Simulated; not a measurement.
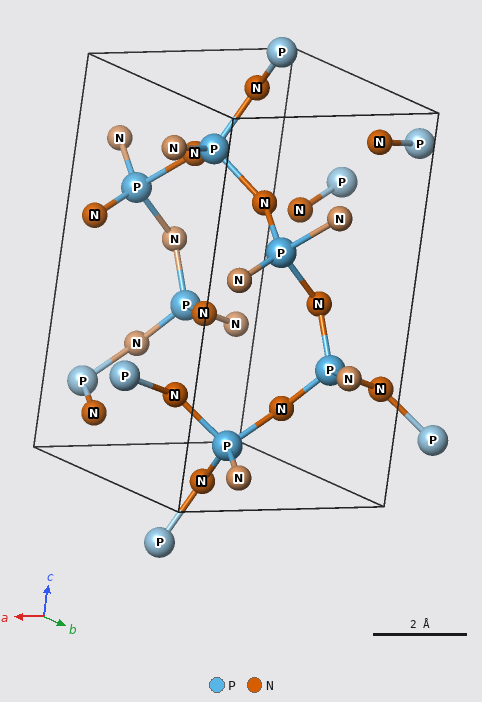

Fig. 1: The input geometry (ball-and-stick view of the cell of the calculation, seen at an oblique angle; neighbours outside the cell are drawn fainter). Near neighbours in the crystal (not all of them lie inside the picture): P has 4 N at 1.39 to 1.67 Å; N has 1 P at 1.39 to 1.47 Å; N has 2 P at 1.43 to 1.67 Å.

## Run report: P₂N₅, single-point calculation

P₂N₅ (P1, 14 atoms in the cell), computed with DFT with BLYP, PAW plane waves, no spin polarisation.

The structure is a cell in which some sites were substituted by a generator. Figures and captions count atoms from 1; the log counts them from 0 in places.

## What the program printed
```
Engine: dft, aarch64-unknown-linux-gnu
Pseudopotentials: kind: paw
Pseudopotential: P, paw, valence charge 5, recommended cutoff 420 eV (normal), P.paw
Pseudopotential: N, paw, valence charge 5, recommended cutoff 420 eV (normal), N.paw
Functional definition: BLYP
  parameter beta = 0.0042
  parameter a = 0.04918
  parameter b = 0.132
  parameter c = 0.2533
  parameter d = 0.349
  exchange = b88_x(beta = beta)
  correlation = lyp_c(a = a, b = b, c = c, d = d)
Crystal: 14 atoms, lattice volume = 171.599 Å³
Basis set: ecut = 420 eV, 3369 PW (Γ), exchange–correlation on 64×72×120 points (8 copies of the dense FFT grid, shifted against one another)
Bands: 49, of which v1, the nominal top of the filled ones, is band 35 counted from 1 (34 counted from 0)
Symmetry: 1 space group operations
Space group: P1 (ITA 1), of the structure as read, at distance tolerance 5.6e-5 Å
k-points: 26 of 48 (time reversal used)
Non-local potential: P, projectors of the file, l = 0: 2, l = 1: 2, l = 2: 2
Non-local potential: N, projectors of the file, l = 0: 2, l = 1: 2, l = 2: 1
PAW form: soft (Blöchl's): semilocal exchange-correlation on the pseudo side does not see the compensation charge
PAW frozen core: P, regenerated for the run's functional, and the local potential with it (the file was generated under x = pbe(κ = 0.804, μ = 0.2195149727645171), c = pbe(β = 0.06672455060314922))
PAW frozen core: N, regenerated for the run's functional, and the local potential with it (the file was generated under x = pbe(κ = 0.804, μ = 0.2195149727645171), c = pbe(β = 0.06672455060314922))
PAW one-centre angular grid: P, 110 points (default); XC on 64 Gauss nodes
PAW one-centre angular grid: N, 110 points (default); XC on 64 Gauss nodes
Initial density: read from a saved state, or passed on in memory by an earlier SCF of this step, an earlier step, the calling program or the single point that the run made first
Initial wavefunctions: pseudopotential atomic-orbital guess
Functional: x = b88, c = lyp
iter 1 solved again at ethr=2.57e-6 eV; its pass at ethr=3.10e-3 eV (dr2=1.80e-3 eV) is discarded
SCF iter   1: F=—  HF=-6869.157054 eV  |F-HF|=—  |Δ(HF+E_count)|=         —  Δρ=2.70e-3  dr2=1.73e-3  ethr=2.57e-6  ⟨swp⟩=3.7  Hψ=11146  notcnv=0
preconditioner: auto → LDOS  [metal: Δε(μ)=0.016 eV  Ē_g=13.467 eV  σ=0.100 eV  W_gap=0.04  n_scr=34 (ndim 8)  ℏωp=23.7 eV  f_vac=0.070  D(μ)=12.20/eV (n_scr^D=128)  β→1.0]
SCF iter   2: F=—  HF=-6869.194971 eV  |F-HF|=—  |Δ(HF+E_count)|=   3.79e-2  Δρ=2.72e-4  dr2=7.41e-5  ethr=2.47e-6  ⟨swp⟩=2.0  Hψ=2400  notcnv=0
SCF iter   3: F=—  HF=-6869.194902 eV  |F-HF|=—  |Δ(HF+E_count)|=   6.93e-5  Δρ=1.68e-4  dr2=6.08e-5  ethr=1.06e-7  ⟨swp⟩=2.5  Hψ=2356  notcnv=0
SCF iter   4: F=—  HF=-6869.194893 eV  |F-HF|=—  |Δ(HF+E_count)|=   9.10e-6  Δρ=7.10e-5  dr2=8.38e-6  ethr=8.69e-8  ⟨swp⟩=1.2  Hψ=1278  notcnv=0
SCF iter   5: F=—  HF=-6869.194896 eV  |F-HF|=—  |Δ(HF+E_count)|=   3.18e-6  Δρ=2.06e-5  dr2=7.02e-7  ethr=1.20e-8  ⟨swp⟩=2.6  Hψ=2071  notcnv=0
SCF iter   6: F=-6869.194896 eV  HF=-6869.194896 eV  |F-HF|=3.12e-8  |Δ(HF+E_count)|=   1.43e-8  Δρ=8.20e-6  dr2=8.78e-8  ethr=1.43e-10  ⟨swp⟩=19.1  Hψ=11885  notcnv=0
SCF 1 converged in 6 iterations: F = -6869.194896 eV  dr2 = 8.78e-8
  greatest PAW one-centre occupation: 0.846 electrons in one spin orbital (limit 2), on the N atom at site 5 (counted from 0), in its partial waves of l = 0
```

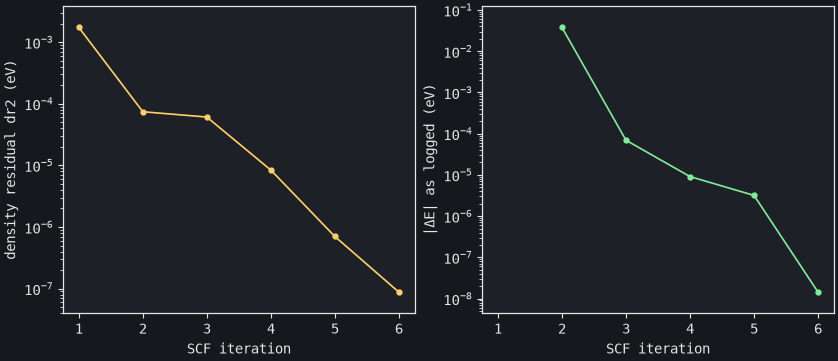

Fig. 2: Convergence of the self-consistent field: density residual dr2 and size of the energy change against the SCF iteration. The residual falls at every step.

```
SCF converged after 6 iterations
Free energy (F): -6869.194896 eV
Harris-Foulkes:  -6869.194896 eV  (|F-HF|=3.12e-8)
Internal energy: -6868.800313 eV  (E = F + TS)
E sigma→0 (E₀):  -6868.997604 eV
Entropy (-TS):   -0.394583 eV (-28.185 meV/atom)
Fermi energy:    3.965151 eV
--- Per-component energies (eV) ---
  E_band       = -224.017737
  E_kinetic    = 1670.995306
  E_local      = -3543.172022  (includes V_loc(G=0)·N_el)
  E_nonlocal   = 622.260313
  E_hartree    = 1129.662323
  E_xc         = -843.155794
  E_vxc        = -998.818162  (∫ρ·V_xc dr)
  E_paw        = -3602.061997  (= ΣΔE_a)
  E_vpaw       = -234.610367  (= ΣTr[D̂ρ^β])
  E_aug_tail   = 0.000991  (compensation charges beyond the density's cutoff)
  E_ewald      = -2303.418516
  E_core_change = 0.089083  (= ΣΔE_core)
  E_smearing   = -0.394583  (= −TS)
  E_closure    = -0.000000  (closes the sum)
  Σ components = -6869.194896   (vs F -6869.194896, Δ=0.00e0)
--- Forces (eV/Å), atoms counted from 1 ---
  atom   1  P      0.75578128    -2.94797881    -7.94355003
  atom   2  P      3.12600438    -7.73614979   -10.93856119
  atom   3  P      6.04512274    -0.57507065    -1.74552950
  atom   4  P      0.30255966    -5.80230107    -2.93200433
  atom   5  N      2.64303474    -5.70039420     8.86503729
  atom   6  N     -3.34023287     5.80577310    11.73636673
  atom   7  N     -1.19344757    -3.17368053     6.08538807
  atom   8  N      1.78255770     3.46939510     6.92496659
  atom   9  N     -6.25677118     5.38558158     0.49845219
  atom  10  N     -2.68982818     4.69260917    -4.21625371
  atom  11  N      1.38724888    -0.64786006     0.20761896
  atom  12  N      0.21516920     1.15461010    -0.75001174
  atom  13  N      4.93378478     1.93554334    -1.83117190
  atom  14  N     -7.71105030     4.14015386    -3.96039452
  max |Σ_I F_I| component: 3.53e-4 eV/Å
--- Stress (GPa, compression-positive) ---
       43.242808     -10.443696       1.061304
      -10.443691      39.542464      -3.244715
        1.061283      -3.244742      57.060508
  P = ⅓ Tr σ = 46.6153 GPa (466.153 kbar)
--- Band table (eV; the first three rows and the last of 26) ---
  k-point 0: bands = ["-15.9432", "-14.8225", "-14.2218", "-12.0102", "-11.4306", "-11.0726", "-10.9176", "-10.4281", "-10.3990", "-10.2459", "-7.3597", "-5.8560", "-4.0890", "-2.8803", "-2.6493", "-2.5647", "-0.9647", "-0.5743", "0.1646", "0.3051", "0.5326", "0.7276", "0.8774", "0.9458", "1.6323", "2.0039", "2.3409", "2.8829", "3.0246", "3.0557", "3.1845", "3.5624", "3.6105", "3.7171", "3.7833", "3.8694", "4.5890", "4.6240", "4.7402", "5.1532", "11.4549", "11.8935", "12.4209", "13.0758", "13.2388", "13.7536", "13.9612", "14.0853", "14.3425"]
  k-point 1: bands = ["-15.8691", "-15.1624", "-13.6404", "-12.6619", "-11.1735", "-11.0705", "-10.7754", "-10.4351", "-10.4233", "-10.2813", "-7.0772", "-6.3185", "-3.7103", "-3.1155", "-2.6433", "-2.5091", "-1.0809", "-0.7324", "0.2501", "0.4049", "0.5969", "0.7784", "0.8914", "0.9544", "1.7859", "1.9759", "2.4020", "2.7830", "3.0013", "3.0642", "3.2571", "3.5064", "3.5557", "3.6827", "3.7377", "3.8457", "4.4826", "4.7075", "4.7825", "5.0383", "11.6350", "12.0540", "12.6637", "12.9369", "13.2680", "13.4579", "13.7022", "14.0655", "14.3765"]
  k-point 2: bands = ["-15.8766", "-14.7571", "-14.1328", "-12.5733", "-11.4067", "-10.9469", "-10.8544", "-10.5312", "-10.4336", "-10.2708", "-7.1425", "-5.5523", "-4.3140", "-3.0191", "-2.5853", "-2.3501", "-0.6192", "-0.3792", "0.1065", "0.2500", "0.5868", "0.7704", "1.0217", "1.0769", "1.5944", "1.8443", "2.3137", "2.4542", "2.8641", "2.9981", "3.1380", "3.4216", "3.6131", "3.6698", "3.9146", "3.9441", "4.4186", "4.4898", "4.5837", "5.0999", "11.6325", "12.2962", "12.7988", "13.2541", "13.3483", "13.6111", "13.9514", "14.1260", "14.5374"]
  k-point 25: bands = ["-15.1983", "-14.9763", "-13.9147", "-13.7185", "-11.5163", "-11.1675", "-10.6644", "-10.5361", "-10.4570", "-10.3501", "-5.8491", "-5.6601", "-4.1178", "-3.6527", "-2.2335", "-1.8366", "-0.4430", "-0.1404", "0.0617", "0.2574", "0.3950", "0.5603", "0.7424", "0.8477", "1.7919", "1.9996", "2.1598", "2.2796", "2.7680", "2.8510", "2.9645", "3.1991", "3.5013", "3.6091", "3.8891", "3.9764", "4.2964", "4.4102", "4.6586", "4.7145", "12.2019", "12.4035", "13.4046", "13.5945", "13.9538", "14.0885", "14.4183", "14.6493", "15.1320"]
--- Löwdin populations: 14 sites ---
  site symbol       q [e]
     0      P      2.9311
     1      P      3.0207
     2      P      2.9501
     3      P      2.9722
     4      N      5.5778
     5      N      5.6491
     6      N      5.5681
     7      N      5.5636
     8      N      5.7609
     9      N      5.7372
    10      N      5.6126
    11      N      5.6955
    12      N      5.6667
    13      N      5.7196
  spilling = 0.022497 (of n_electrons = 70.000000)
```

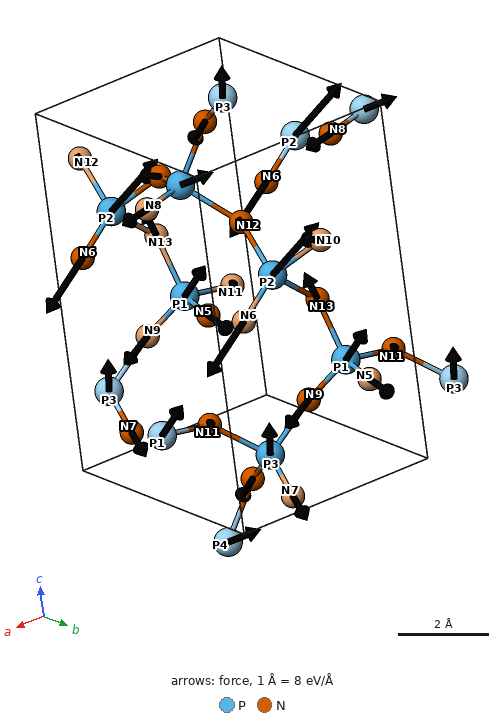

Fig. 3: Forces on the atoms as black arrows (ball-and-stick view of the cell of the calculation, seen at an oblique angle; neighbours outside the cell are drawn fainter; atoms are numbered from 1 in the order of the input). The largest act on P2 (13.76 eV/Å); N6 (13.51 eV/Å); N5 (10.87 eV/Å); N14 (9.61 eV/Å), among others. The geometry is not a stationary point of this energy.

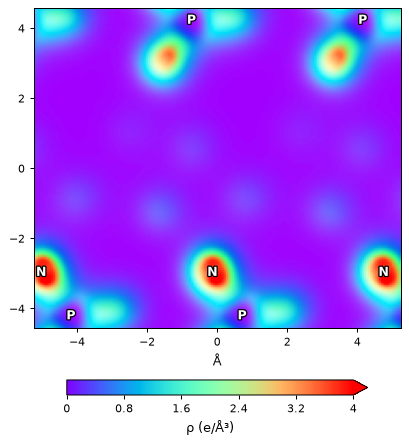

Fig. 4: Valence pseudo-density on the (100) plane of the conventional cell. Atoms in the plane: P and N. P–N (1.50 Å): the density is about 2 e/Å³ at the midpoint. Away from the nuclei the density in this plane falls to 0.007 e/Å³ at its lowest. The fields are those of the smooth PAW valence density.

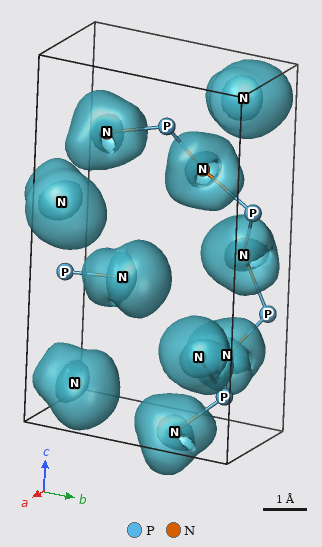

Fig. 5: Isosurface of the ELF at 0.7 (cyan), seen slightly off an axis. Core shells and regions of very low density are left out. Sticks mark near contacts. The outline is the cell set on symmetry axes. Values along the shortest contacts: P–N (1.39 Å): the ELF peaks at about 0.90 between the atoms (inside overlapping PAW spheres, so only a guide), which marks a shared but strongly polarised pair. P–N (1.44 Å): the ELF peaks at about 0.90 between the atoms (inside overlapping PAW spheres, so only a guide), which marks a polar covalent bond.

The run was set up as follows.

## The input
```yaml
crystal:
  lattice:
    - [0.040334, 3.891698, 2.525091]
    - [0.029437, -4.038457, 2.751292]
    - [8.175204, 0.084333, -2.530096]
  atoms:
    - { symbol: P, position: [0.352694, 0.997717, 0.350884] }
    - { symbol: P, position: [0.665644, 0.988468, 0.652929] }
    - { symbol: P, position: [0.733885, 0.903281, 0.148897] }
    - { symbol: P, position: [0.751165, 0.572666, 0.848892] }
    - { symbol: "N", position: [0.499768, 0.322608, 0.38582] }
    - { symbol: "N", position: [0.955558, 0.12801, 0.609372] }
    - { symbol: "N", position: [0.88599, 0.209051, 0.119746] }
    - { symbol: "N", position: [0.095153, 0.769309, 0.889228] }
    - { symbol: "N", position: [0.439558, 0.829963, 0.227504] }
    - { symbol: "N", position: [0.590656, 0.238162, 0.779666] }
    - { symbol: "N", position: [0.971258, 0.834966, 0.270741] }
    - { symbol: "N", position: [0.571433, 0.709301, 0.73174] }
    - { symbol: "N", position: [0.354645, 0.867725, 0.498049] }
    - { symbol: "N", position: [0.634874, 0.641378, 0.013902] }
kpoints:
  mp_grid: { grid: [4, 4, 3], shift: [0.0, 0.0, 0.0] }
magnetization:
  spin_polarized: false
scf:
  occupations: { method: fermi_dirac }
  lower_state_search: "off"
  max_iter: 200
hamiltonian:
  pseudopotentials: { kind: paw }
  xc: blyp
basis:
  ecutwfc: 420
  fft_grid_basis: typed
output:
  forces: true
  stress: true
  eigenvalues: true
  populations: true
  elf: true
  write_potential: true
  volumetric_format: npy
  dos:
    e_range: [-12, 8]
    de: 0.05
    projected: { site_lists: { "N": ["N"], P: [P] } }
  write_density: true
checkpoint:
  read: saved_state
```

Command:
```bash
dft run input.yaml --threads 2 --pin off --max-ram 2560MiB --backend cpu --events-out ev --progress --plain --runs-dir out
```

## Results in brief

```json
{"quantity": "outcome", "value": "converged"}
{"quantity": "space group (tolerance 0.01 Å)", "value": "P1 (1)"}
{"quantity": "electrons treated", "value": "70"}
{"quantity": "free energy", "value": "−6869.1949 eV"}
{"quantity": "Fermi energy", "value": "3.965 eV"}
{"quantity": "pressure", "value": "46.62 GPa"}
{"quantity": "largest force (length of the vector)", "value": "13.758 eV/Å"}
{"quantity": "hardware", "value": "2 threads of an Arm (aarch64) CPU, shared host"}
{"quantity": "wall time", "value": "47 s (CPU time 63 s)"}
{"quantity": "peak memory", "value": "0.46 GiB"}
```

The cell is under a pressure of 47 GPa at this level, so it is not at its equilibrium volume.
